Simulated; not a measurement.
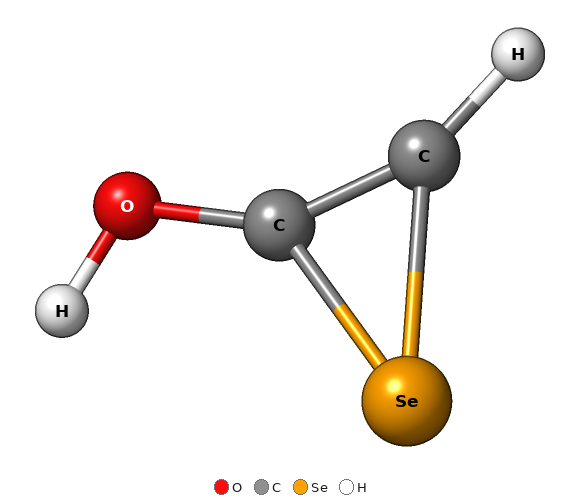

The picture shows a molecular structure as a ball-and-stick model. Every bond is drawn as one stick, whatever its order.

Description:

The molecule is C₂H₂OSe. Its SMILES string is `OC1=C[Se]1`. Independent rings (smallest set): 1 of 3 members. Among its groups: alkene. This geometry has Cs symmetry. All atoms lie on one plane. Coordination, clear cases only: 1 O bent.

More results for the same structure follow; atom numbers are the same in all pictures, views and colours differ. The computed structure is the end point of a PBE0-D4/def2-TZVP optimisation.

**Geometry**

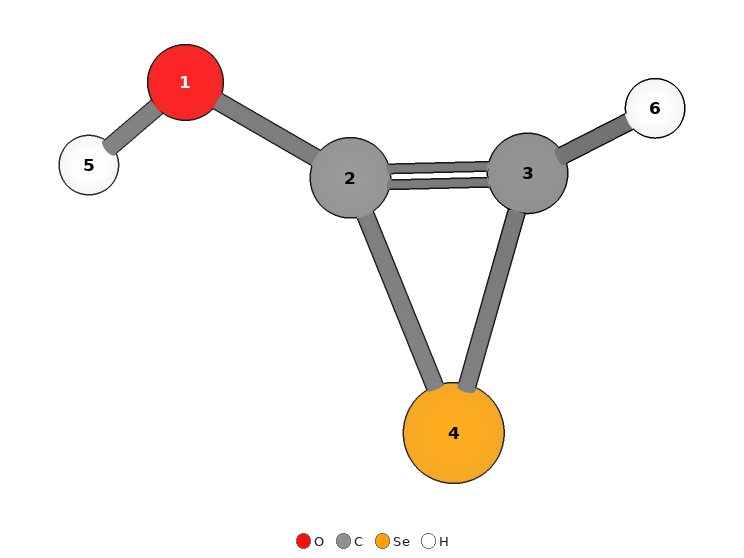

What are the angles C2–O1–H5, O1–C2–C3, O1–C2–Se4, C3–C2–Se4, C2–C3–Se4, C2–C3–H6, Se4–C3–H6, C2–Se4–C3?

```
    angle  degrees
 C2–O1–H5    109.4
 O1–C2–C3    146.6
O1–C2–Se4    138.7
C3–C2–Se4     74.7
C2–C3–Se4     67.9
 C2–C3–H6    155.2
Se4–C3–H6    136.9
C2–Se4–C3     37.5
```

**Electronic properties**

Method: RKS r2SCAN0-D4/def2-TZVPP.

Give the HOMO energy (Kohn–Sham orbital) at this level.

Answer. −5.56 eV.

Estimate the HOMO–LUMO gap.

Answer. 4.89 eV.

**Charges**

The questions are on Mulliken charges. Method: RKS PBE-D4/def2-TZVPP.

List the Mulliken charges.

| atom | value (e) |
| --- | --- |
| O1 | −0.20 |
| C2 | 0.13 |
| C3 | −0.19 |
| Se4 | −0.14 |
| H5 | 0.23 |
| H6 | 0.17 |

**Dipole moment**

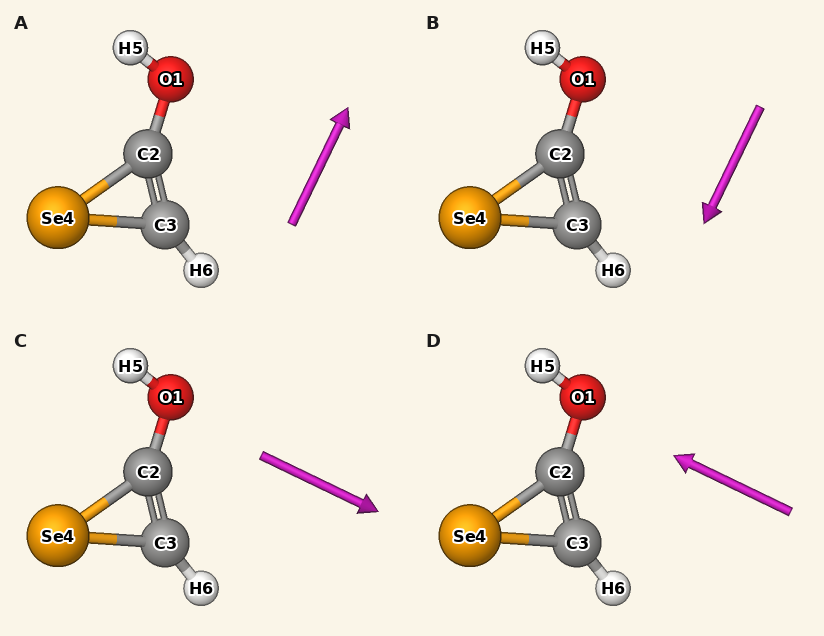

The same molecule four times, each with an arrow. Method: RKS ωB97M-V/def2-TZVPP.

Which arrow points along the dipole moment, from the negative to the positive end?

Answer. A. The dipole moment is 1.38 D; it points from the side of Se4 to the side of H5 (the outermost atoms at the two ends).

**Thermal motion**

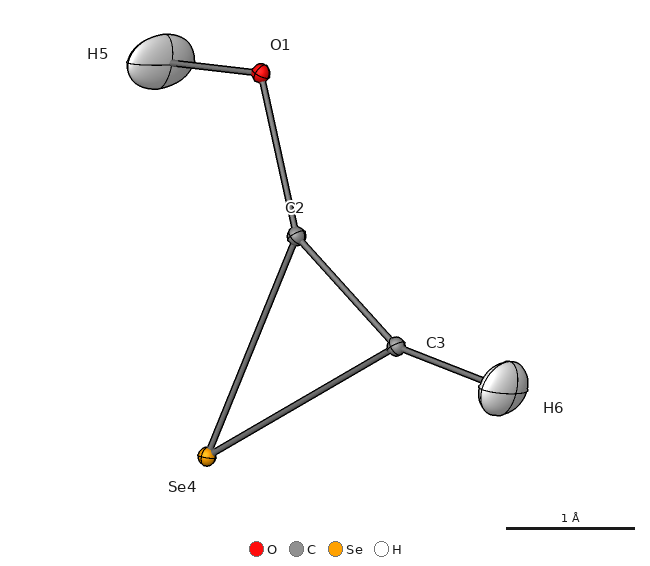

Displacement ellipsoids at the 50 % level, from the internal vibrations of the free molecule (harmonic, no overall translation or rotation; no half-axis is drawn under 0.075 Å). Vibrations computed with RKS PBE0-D4/def2-TZVP. Temperature: 200 K.

Give the displacement parameters, one line for each set of equivalent atoms.

```json
{"atom": "O1", "U_eq (Å²)": "0.0014", "rms amplitudes (Å)": "0.025, 0.033, 0.050"}
{"atom": "C2", "U_eq (Å²)": "0.0021", "rms amplitudes (Å)": "0.037, 0.043, 0.055"}
{"atom": "C3", "U_eq (Å²)": "0.0015", "rms amplitudes (Å)": "0.028, 0.037, 0.050"}
{"atom": "Se4", "U_eq (Å²)": "0.00010", "rms amplitudes (Å)": "0.003, 0.008, 0.015"}
{"atom": "H5", "U_eq (Å²)": "0.0351", "rms amplitudes (Å)": "0.069, 0.142, 0.283"}
{"atom": "H6", "U_eq (Å²)": "0.0206", "rms amplitudes (Å)": "0.081, 0.144, 0.186"}
```

Mulliken values depend strongly on the basis set and can even reverse the polarity of a bond.

Wall times with 6 atoms in the input: PBE-D4/def2-TZVPP single point, 2 s; r2SCAN0-D4/def2-TZVPP single point, 3.8 s; wB97M-V/def2-TZVPP single point, 9 s; PBE0-D4/def2-TZVP relaxation, 22 s; PBE0-D4/def2-TZVP vibrational analysis, 73 s. They ran on 2 threads of Arm Neoverse V2. Launch command: `dft run in.yaml --threads 2 --pin off --events-out ev --progress --plain --max-ram 4352MiB`. The times give a sense of scale, and aren't a controlled comparison. The hosts were shared, so the times are rough. The program was a development build.
